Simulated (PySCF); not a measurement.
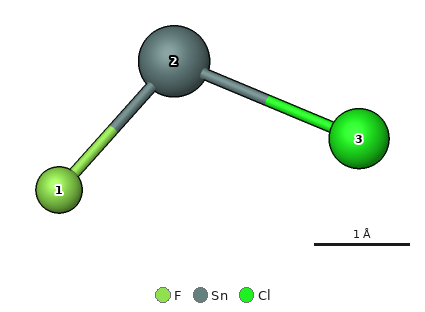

Fig. 1: The input geometry (ball-and-stick view, seen at an oblique angle; atoms are numbered from 1 in the order of the input). Sticks mark near contacts. Bond lengths as drawn: Cl–Sn 2.36 Å and F–Sn 1.94 Å.

**Single-point calculation of SnClF**

System: SnClF, multiplicity 3.
Method: NEVPT2/STO-3G, ROHF (PySCF 2.14.0).

The geometry is that of the parent species in another charge or spin state. The geometry comes from this level: PBE0-D4/def2-TZVP. Figures and captions count atoms from 1; the log counts them from 0 in places.

Output
```
PySCF version 2.14.0

[INPUT] num. atoms = 3
[INPUT] num. electrons = 76
[INPUT] charge = 0
[INPUT] spin (= nelec alpha-beta = 2S) = 2
[INPUT] symmetry False subgroup None
[INPUT] Mole.unit = angstrom
[INPUT] Symbol           X                Y                Z      unit          X                Y                Z       unit  Magmom
[INPUT]  1 F     -1.389600000000   0.223100000000  -0.744400000000 AA   -2.625963422696   0.421597898390  -1.406712127126 Bohr   0.0
[INPUT]  2 Sn     0.164300000000   0.898100000000   0.190700000000 AA    0.310482002266   1.697163032472   0.360370771955 Bohr   0.0
[INPUT]  3 Cl     1.214300000000  -1.186000000000   0.540500000000 AA    2.294694433059  -2.241215183734   1.021396970327 Bohr   0.0

nuclear repulsion = 338.758404594777
number of shells = 19
number of NR pGTOs = 123
number of NR cGTOs = 41
basis = sto-3g
ecp = {}

******** <class 'pyscf.scf.rohf.ROHF'> ********
method = ROHF
initial guess = minao
damping factor = 0
level_shift factor = 0
DIIS = <class 'pyscf.scf.diis.CDIIS'>
diis_start_cycle = 1
diis_space = 8
diis_damp = 0
SCF conv_tol = 1e-10
SCF conv_tol_grad = None
SCF max_cycles = 50
direct_scf = True
direct_scf_tol = 1e-13
num. doubly occ = 37  num. singly occ = 2
Set gradient conv threshold to 1e-05
init E= -6498.39075576392
  HOMO = -0.336849155259768  LUMO = -0.184404289584478  gap/eV = 4.14824
cycle= 1 E= -6515.85139307543  delta_E= -17.5  |g|= 0.291  |ddm|= 1.89
  HOMO = 0.0250972125639757  LUMO = 0.304311939987281  gap/eV = 7.59782
cycle= 2 E= -6515.89249842505  delta_E= -0.0411  |g|= 0.149  |ddm|= 0.725
  HOMO = 0.027525140777685  LUMO = 0.315297343019652  gap/eV = 7.83068
cycle= 3 E= -6515.91199457726  delta_E= -0.0195  |g|= 0.0479  |ddm|= 0.323
  HOMO = 0.0220438110412642  LUMO = 0.312671010127054  gap/eV = 7.90837
cycle= 4 E= -6515.91447842153  delta_E= -0.00248  |g|= 0.0187  |ddm|= 0.106
  HOMO = 0.0239127596445632  LUMO = 0.313317150686834  gap/eV = 7.87509
cycle= 5 E= -6515.91507288565  delta_E= -0.000594  |g|= 0.00446  |ddm|= 0.0749
  HOMO = 0.0232606768924026  LUMO = 0.313365919551929  gap/eV = 7.89417
cycle= 6 E= -6515.91509551637  delta_E= -2.26e-05  |g|= 0.00169  |ddm|= 0.0107
  HOMO = 0.023508252337162  LUMO = 0.313397619310808  gap/eV = 7.88829
cycle= 7 E= -6515.91510024826  delta_E= -4.73e-06  |g|= 0.000564  |ddm|= 0.006
  HOMO = 0.0234078280063526  LUMO = 0.313330884830815  gap/eV = 7.88921
cycle= 8 E= -6515.91510075156  delta_E= -5.03e-07  |g|= 0.00012  |ddm|= 0.0023
  HOMO = 0.0234216035114369  LUMO = 0.313330608177687  gap/eV = 7.88883
cycle= 9 E= -6515.91510077012  delta_E= -1.86e-08  |g|= 2.45e-05  |ddm|= 0.000432
  HOMO = 0.0234223027500507  LUMO = 0.313329324227377  gap/eV = 7.88877
cycle= 10 E= -6515.91510077099  delta_E= -8.73e-10  |g|= 4.07e-06  |ddm|= 9.26e-05
  HOMO = 0.0234227537985722  LUMO = 0.31332938371037  gap/eV = 7.88876
cycle= 11 E= -6515.91510077099  delta_E= 4.55e-12  |g|= 6.32e-07  |ddm|= 1.35e-05
  HOMO = 0.0234227791541443  LUMO = 0.313329378855668  gap/eV = 7.88876
```

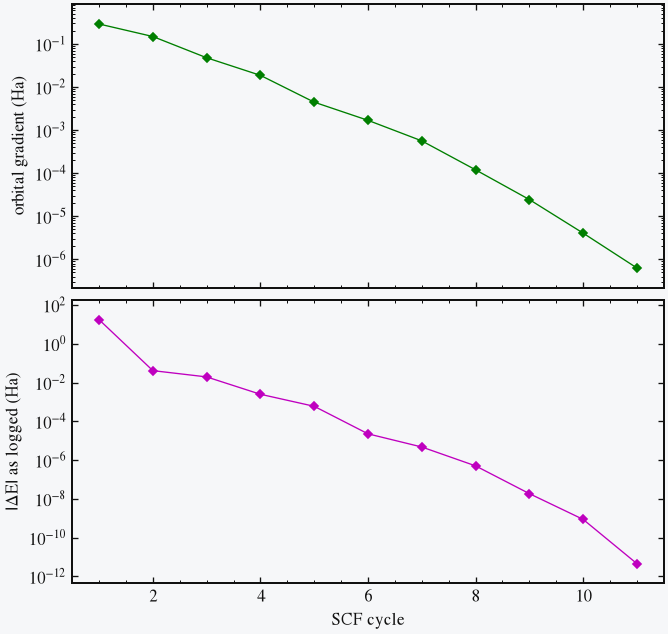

Fig. 2: Convergence of the self-consistent field: orbital gradient and size of the energy change against the SCF cycle. The residual falls at every step.

```
Extra cycle  E= -6515.915100771  delta_E= -1.36e-11  |g|= 2.6e-07  |ddm|= 1.46e-06
converged SCF energy = -6515.915100771

******** <class 'pyscf.mp.ump2.UMP2'> ********
nocc = (np.int64(39), np.int64(37)), nmo = (41, 41)
E(UMP2) = -6515.95085063275  E_corr = -0.035749861745157
E(SCS-UMP2) = -6515.95311282826  E_corr = -0.0380120572617678
E_corr(same-spin) = -0.00563974249894689
E_corr(oppo-spin) = -0.0301101192462101
natural occupations [2.     2.     2.     2.     2.     2.     2.     2.     2.     2.
 2.     2.     2.     2.     2.     2.     2.     2.     2.     2.
 2.     2.     2.     2.     2.     2.     2.     2.     1.9999 1.9997
 1.9993 1.9991 1.9988 1.9965 1.995  1.9923 1.9758 1.0047 1.0038 0.0235]

******** <class 'pyscf.mcscf.mc1step.CASSCF'> ********
CAS (3e+1e, 4o), ncore = 36, nvir = 1
max_cycle_macro = 50
max_cycle_micro = 4
conv_tol = 1e-07
conv_tol_grad = None
orbital rotation max_stepsize = 0.02
orbital rotation threshold for CI restart = 0.01
augmented hessian ah_max_cycle = 30
augmented hessian ah_conv_tol = 1e-12
augmented hessian ah_linear dependence = 1e-14
augmented hessian ah_level shift = 1e-08
augmented hessian ah_start_tol = 2.5
augmented hessian ah_start_cycle = 3
augmented hessian ah_grad_trust_region = 3
kf_trust_region = 3
kf_interval = 4
ci_response_space = 4
ci_grad_trust_region = 3
with_dep4 0
natorb = True
canonicalization = True
sorting_mo_energy = False
ao2mo_level = 2
internal_rotation = False
******** <class 'pyscf.fci.addons.SpinPenaltyFCISolver'> ********
max. cycles = 50
conv_tol = 1e-08
davidson only = True
linear dependence = 1e-12
level shift = 0.001
max iter space = 12
nroots = 1
pspace_size = 400
spin = None
CASCI E = -6515.93974872780  S^2 = 2.0000000
Set conv_tol_grad to 0.000316228
macro iter   1 ( 17 JK    4 micro), CASSCF E = -6515.94100822957  dE = -1.25950177e-03  S^2 = 2.0000000
               |grad[o]|=0.0255  |grad[c]|=0.0043  |ddm|=0.0281  |maxRot[o]|=0.0691
macro iter   2 ( 13 JK    3 micro), CASSCF E = -6515.94113209510  dE = -1.23865525e-04  S^2 = 2.0000000
               |grad[o]|=0.00295  |grad[c]|=0.000782  |ddm|=0.00198  |maxRot[o]|=0.0425
macro iter   3 (  7 JK    2 micro), CASSCF E = -6515.94113833448  dE = -6.23938558e-06  S^2 = 2.0000000
               |grad[o]|=0.000648  |grad[c]|=6.2e-05  |ddm|=0.000492  |maxRot[o]|=0.0107
macro iter   4 (  3 JK    1 micro), CASSCF E = -6515.94113835718  dE = -2.26964403e-08  S^2 = 2.0000000
               |grad[o]|=6.35e-05  |grad[c]|=2.21e-05  |ddm|=5.66e-05  |maxRot[o]|=0.000633
1-step CASSCF converged in   4 macro ( 40 JK  10 micro) steps
CASSCF canonicalization
Natural occ [1.94534973 1.00545524 1.         0.04919503]
Natural orbital (expansion on meta-Lowdin AOs) in CAS space
               #1        #2        #3        #4
0 F 1s          -0.00164  -0.00027   0.00000  -0.00347
0 F 2s           0.01722  -0.00112  -0.00000   0.18795
0 F 2px         -0.58589   0.21060  -0.07875   0.41587
0 F 2py         -0.35576   0.21870  -0.01580   0.21389
0 F 2pz         -0.36382   0.14086   0.14226   0.25395
1 Sn 1s         -0.00062  -0.00079   0.00000  -0.00028
1 Sn 2s          0.00195   0.00275  -0.00000   0.00133
1 Sn 3s         -0.00485  -0.00700   0.00000  -0.00371
1 Sn 4s          0.02550   0.02844  -0.00000   0.00668
1 Sn 5s         -0.46906  -0.67242   0.00000  -0.27584
1 Sn 2px        -0.00067   0.00036  -0.00067  -0.00071
1 Sn 2py         0.00009   0.00088  -0.00013  -0.00025
1 Sn 2pz        -0.00036   0.00030   0.00121  -0.00042
1 Sn 3px         0.00077  -0.00074   0.00141   0.00266
1 Sn 3py         0.00015  -0.00112   0.00028   0.00127
1 Sn 3pz         0.00044  -0.00053  -0.00254   0.00161
1 Sn 4px        -0.01466   0.00714  -0.01130  -0.01201
1 Sn 4py        -0.00025   0.01514  -0.00227  -0.00428
1 Sn 4pz        -0.00814   0.00563   0.02041  -0.00712
1 Sn 5px         0.34228  -0.23812   0.46984   0.62350
1 Sn 5py        -0.04967  -0.53223   0.09425   0.25104
1 Sn 5pz         0.18395  -0.19091  -0.84878   0.37301
1 Sn 3dxy       -0.00049  -0.00010   0.00006   0.00077
1 Sn 3dyz       -0.00022   0.00004  -0.00009   0.00049
1 Sn 3dz^2      -0.00013  -0.00037  -0.00005  -0.00032
1 Sn 3dxz       -0.00027   0.00060  -0.00001   0.00116
1 Sn 3dx2-y2    -0.00044   0.00014   0.00001   0.00068
1 Sn 4dxy        0.00659   0.00265  -0.00181  -0.02583
1 Sn 4dyz        0.00104  -0.00190   0.00293  -0.01617
1 Sn 4dz^2       0.00881   0.01346   0.00165   0.00986
1 Sn 4dxz       -0.00783  -0.02320   0.00058  -0.03734
1 Sn 4dx2-y2     0.00402  -0.00607  -0.00028  -0.02273
2 Cl 1s          0.00007   0.00009  -0.00000   0.00005
2 Cl 2s         -0.00091  -0.00137  -0.00000  -0.00085
2 Cl 3s          0.02425   0.02899  -0.00000   0.01595
2 Cl 2px         0.00177   0.00015   0.00145   0.00240
2 Cl 2py        -0.00165  -0.00374   0.00029   0.00001
2 Cl 2pz         0.00080  -0.00033  -0.00262   0.00133
2 Cl 3px        -0.09497  -0.01007  -0.07256  -0.09005
2 Cl 3py         0.10774   0.23680  -0.01456  -0.01497
2 Cl 3pz        -0.04061   0.02072   0.13109  -0.05151
<CAS-nat-orb|mo-hf>  37     32      -0.62549559
<CAS-nat-orb|mo-hf>  37     34      -0.43154383
<CAS-nat-orb|mo-hf>  37     35       0.50804888
<CAS-nat-orb|mo-hf>  38     38      -0.99694657
<CAS-nat-orb|mo-hf>  39     39      -0.99974627
<CAS-nat-orb|mo-hf>  40     41       0.93584969
CASSCF energy = -6515.94113835718
CASCI E = -6515.94113835718  E(CI) = -3.43205168832628  S^2 = 2.0000000

******** <class 'pyscf.mrpt.nevpt2.NEVPT'> ********
NEVPT2 (3e+1e, 4o), ncore = 36, nvir = 1
root = 0
Natural occ [1.94534973 1.00545524 1.         0.04919503]
Natural orbital (expansion on meta-Lowdin AOs) in CAS space
               #1        #2        #3        #4
0 F 1s          -0.00164  -0.00027   0.00000  -0.00347
0 F 2s           0.01722  -0.00112  -0.00000   0.18795
0 F 2px         -0.58589   0.21060  -0.07875   0.41587
0 F 2py         -0.35576   0.21870  -0.01580   0.21389
0 F 2pz         -0.36382   0.14086   0.14226   0.25395
1 Sn 1s         -0.00062  -0.00079   0.00000  -0.00028
1 Sn 2s          0.00195   0.00275  -0.00000   0.00133
1 Sn 3s         -0.00485  -0.00700   0.00000  -0.00371
1 Sn 4s          0.02550   0.02844  -0.00000   0.00668
1 Sn 5s         -0.46906  -0.67242   0.00000  -0.27584
1 Sn 2px        -0.00067   0.00036  -0.00067  -0.00071
1 Sn 2py         0.00009   0.00088  -0.00013  -0.00025
1 Sn 2pz        -0.00036   0.00030   0.00121  -0.00042
1 Sn 3px         0.00077  -0.00074   0.00141   0.00266
1 Sn 3py         0.00015  -0.00112   0.00028   0.00127
1 Sn 3pz         0.00044  -0.00053  -0.00254   0.00161
1 Sn 4px        -0.01466   0.00714  -0.01130  -0.01201
1 Sn 4py        -0.00025   0.01514  -0.00227  -0.00428
1 Sn 4pz        -0.00814   0.00563   0.02041  -0.00712
1 Sn 5px         0.34228  -0.23812   0.46984   0.62350
1 Sn 5py        -0.04967  -0.53223   0.09425   0.25104
1 Sn 5pz         0.18395  -0.19091  -0.84878   0.37301
1 Sn 3dxy       -0.00049  -0.00010   0.00006   0.00077
1 Sn 3dyz       -0.00022   0.00004  -0.00009   0.00049
1 Sn 3dz^2      -0.00013  -0.00037  -0.00005  -0.00032
1 Sn 3dxz       -0.00027   0.00060  -0.00001   0.00116
1 Sn 3dx2-y2    -0.00044   0.00014   0.00001   0.00068
1 Sn 4dxy        0.00659   0.00265  -0.00181  -0.02583
1 Sn 4dyz        0.00104  -0.00190   0.00293  -0.01617
1 Sn 4dz^2       0.00881   0.01346   0.00165   0.00986
1 Sn 4dxz       -0.00783  -0.02320   0.00058  -0.03734
1 Sn 4dx2-y2     0.00402  -0.00607  -0.00028  -0.02273
2 Cl 1s          0.00007   0.00009  -0.00000   0.00005
2 Cl 2s         -0.00091  -0.00137  -0.00000  -0.00085
2 Cl 3s          0.02425   0.02899  -0.00000   0.01595
2 Cl 2px         0.00177   0.00015   0.00145   0.00240
2 Cl 2py        -0.00165  -0.00374   0.00029   0.00001
2 Cl 2pz         0.00080  -0.00033  -0.00262   0.00133
2 Cl 3px        -0.09497  -0.01007  -0.07256  -0.09005
2 Cl 3py         0.10774   0.23680  -0.01456  -0.01497
2 Cl 3pz        -0.04061   0.02072   0.13109  -0.05151
<CAS-nat-orb|mo-hf>  37     32      -0.62549559
<CAS-nat-orb|mo-hf>  37     34      -0.43154383
<CAS-nat-orb|mo-hf>  37     35       0.50804888
<CAS-nat-orb|mo-hf>  38     38      -0.99694657
<CAS-nat-orb|mo-hf>  39     39      -0.99974627
<CAS-nat-orb|mo-hf>  40     41       0.93584969
Sr    (-1)',   E = -0.00026283393909
Si    (+1)',   E = -0.00424675469079
Sijrs (0)  ,   E = -0.00380003672801
Sijr  (+1) ,   E = -0.00313654645672
Srsi  (-1) ,   E = -0.00018517116381
Srs   (-2) ,   E = -0.00040732911458
Sij   (+2) ,   E = -0.00127373994665
Sir   (0)' ,   E = -0.00433184781680
Nevpt2 Energy = -0.017644259856441
E(NEVPT2) = -6515.958782617
```

This output came from the following input.

Input (input.py)
```python
import numpy
from pyscf import gto, scf, mp, mcscf, mrpt

mol = gto.M(
    atom='start.xyz',
    verbose=4,
    spin=2,
    max_memory=1860,
    basis='sto-3g',
)

calc0 = scf.ROHF(mol)
calc0.conv_tol = 1e-10
calc0.kernel()
if not calc0.converged:
    calc0 = calc0.newton().run(calc0.mo_coeff, calc0.mo_occ)

pt = mp.MP2(scf.addons.convert_to_uhf(calc0)).run()
noons, natorbs = mcscf.addons.make_natural_orbitals(pt)
print('natural occupations', numpy.round(noons[:40], 4))
cas = mcscf.CASSCF(calc0, 4, 4)
cas.fix_spin_(ss=2.0)
cas.natorb = True
cas.kernel(natorbs)
e_pt2 = mrpt.NEVPT(cas).kernel()
energy = cas.e_tot + e_pt2
print('E(%s) = %.9f' % ('NEVPT2', energy))
```

File start.xyz
```
3

F     -1.389600     0.223100    -0.744400
Sn     0.164300     0.898100     0.190700
Cl     1.214300    -1.186000     0.540500
```

Run as:
```bash
OMP_NUM_THREADS=1 python input.py
```

Results in brief

| quantity | value |
| --- | --- |
| outcome | converged |
| total energy | −6515.958783 hartree |
| SCF energy | −6515.915101 hartree |
| correlation energy | −0.043682 hartree |
| basis functions | 41 |
| ⟨S²⟩ | 2.000 |
| hardware | 1 thread of Arm Neoverse V1, 24 GiB of memory available, shared host |
| wall time | 1.7 s |
| peak memory | 0.13 GiB |

Remarks

Also noted for this run: no relativistic term for heavy atoms.
